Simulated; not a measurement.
# Where in k electrons pass: Ir(100) / three layers of Pd(100) / Ir(100)

Electrons pass Ir(100) / three layers of Pd(100) / Ir(100) along the stacking direction (PBE). Each point is one wave vector in the plane, which is kept on the way through; one spin is counted, at 0.01 eV from the Fermi level. The mesh has 26 × 26 points. All parts share one lattice in the plane, so those that would have another are stretched or squeezed there. The atoms stand where they were built, without relaxation. Spin–orbit coupling is left out.

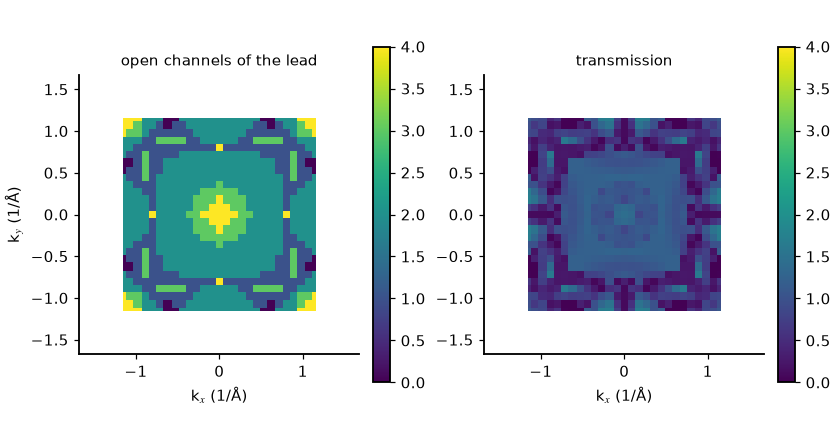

Averaged over the zone the lead offers 1.88 channels a cell and 0.78 passes, 41 %.

Values given without a source come from calculations.

Measured cost: 3.8 min on 4 threads of Arm Neoverse V2, shared host (SCF and transmission, PBE, Ir8Pd3, 11 atoms, k-mesh 14×14×2, cutoff 420 eV).
